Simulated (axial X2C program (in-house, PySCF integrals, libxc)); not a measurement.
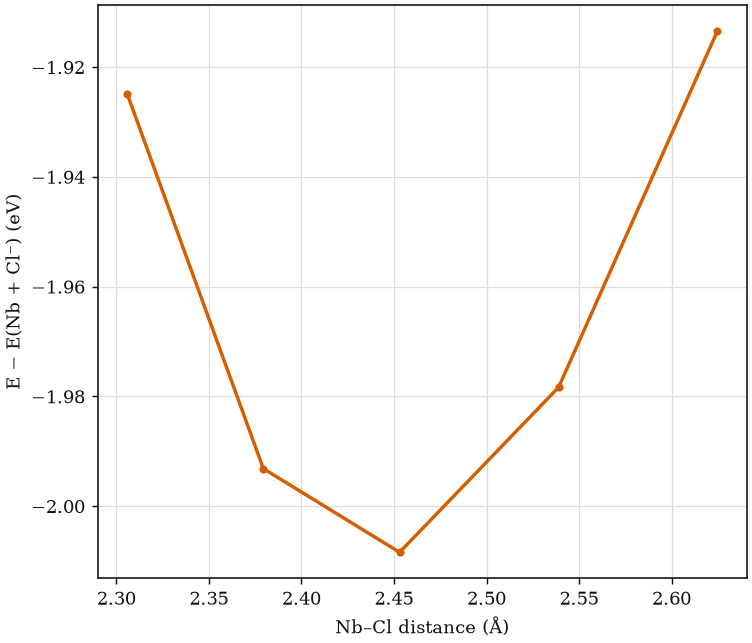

Energy at 5 bond lengths, for one set of occupations held fixed; the line joins the points. A polynomial of degree 3 through 5 points gives rₑ = 2.441 Å, ωₑ = 281.9 cm⁻¹ and Bₑ = 0.1113 cm⁻¹. The minimum lies 2.01 eV below Nb + Cl⁻, each computed as one determinant at the same level.

Relativistic diatomic calculation, with input and output: NbCl⁻

System: NbCl⁻, single determinant with Ω = 5/2.
Method: PBE0, two-component X2C with atomic mean-field Coulomb and Gaunt terms, Nb dyall-acv3z, Cl dyall-av3z (cores contracted) (axial X2C program (in-house, PySCF integrals, libxc)).

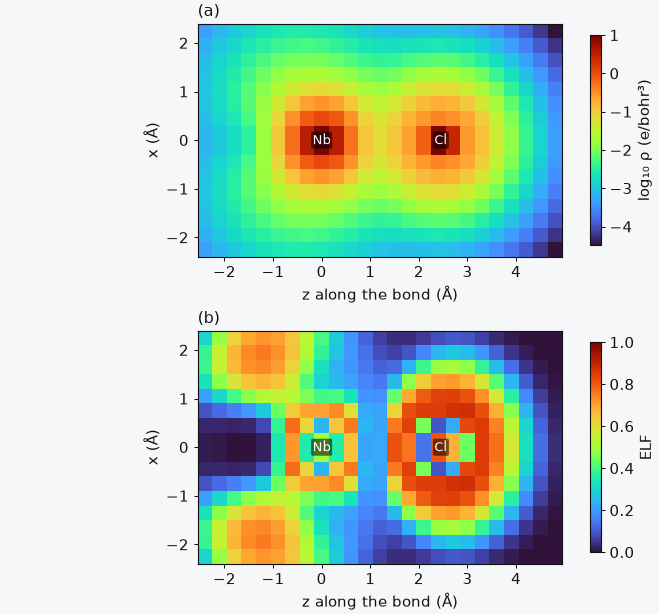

(a) electron density on a logarithmic scale; (b) electron localisation function, in a plane that holds the axis, at 2.45 Å, on points 0.3 Å apart (one half computed, the other mirrored); the structure near the nuclei is finer than these points.

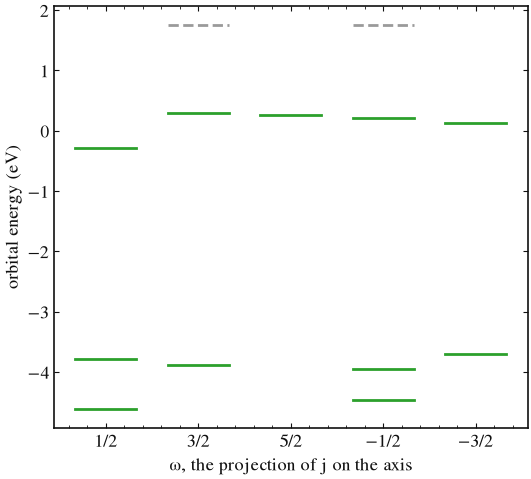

Orbital energies near the frontier at 2.45 Å, filled (solid) and empty (dashed). The highest filled spinor (3/2; 81 % Nb d, 10 % Nb p) lies at 0.29 eV, the lowest empty one (−1/2; 99 % Nb p) at 1.75 eV. A filled level above zero is held only by the finite basis .

These pictures come from the run below.

## Input file
```
{"zs": [41, 17], "q": -1, "bas": ["dyall-acv3z", "dyall-av3z"], "levels": ["PBE0", "HF", "BP86"], "cc": true, "r0": 2.46, "thr": -1.0, "nmax": 90, "npts": 10, "nst": 2, "ntry": 6}
```

The line is the task of a batch: nuclear charges, charge, bases, the levels to run, a first guess of the distance and further settings. This report covers PBE0 with spin-orbit coupling. The log is that of the reference distance 2.453 Å.

The run was one of a batch that the task file lists, launched with:
```bash
python <driver script> task.json out
```

## The program's output
```
two-component X2C + atomic mean field  PBE0
basis functions 225  fitting functions 1064  grid points 5081
iter        total energy     max residual
   1      -4279.023383222     1.52e+00
   2      -4279.148030818     6.89e-03
   3      -4279.148208549     6.33e-03
   4      -4279.148218256     5.03e-04
   5      -4279.148223550     1.27e-03
   6      -4279.148224369     1.91e-04
   7      -4279.148224430     4.36e-05
   8      -4279.148224448     5.20e-05
   9      -4279.148224456     2.66e-05
  10      -4279.148224456     7.33e-06
converged
one-electron -6216.99495284  Coulomb 1937.35725187  exact exchange -36.40803736  xc functional -111.64482976  nuclear repulsion 150.36140074  atomic mean-field constant -1.81905710
```

## The points of the curve

| R (Å) | E (hartree) | dipole (D; origin at the first atom, positive when the second is positive) | highest filled (eV) | lowest empty (eV) |
| --- | --- | --- | --- | --- |
| 2.306 | −4279.145153 | −2.50 | 0.46 | 1.72 |
| 2.379 | −4279.147664 | −3.00 | 0.38 | 1.74 |
| 2.453 | −4279.148224 | −3.51 | 0.29 | 1.75 |
| 2.539 | −4279.147120 | −4.12 | 0.20 | 1.76 |
| 2.625 | −4279.144735 | −4.73 | 0.14 | 1.76 |

## Results in brief

- outcome: converged; a filled level lies above zero
- bond length rₑ: 2.441 Å
- ωₑ: 281.9 cm⁻¹
- energy at the minimum: −4279.14824 hartree
- depth below the fragments: 2.01 eV
- hardware: 1 thread of Arm Neoverse V2, 24 GiB of memory available, shared host
- wall time: 12 s
- peak memory: 0.86 GiB

## Remarks

The highest filled level (PBE0, up to 0.46 eV) lies above zero. That is common for anions, where the functional's self-interaction leaves the outer electrons unbound; only the finite basis holds them, so such levels depend on it. To bear in mind: 5 of the 10 points asked for were kept.
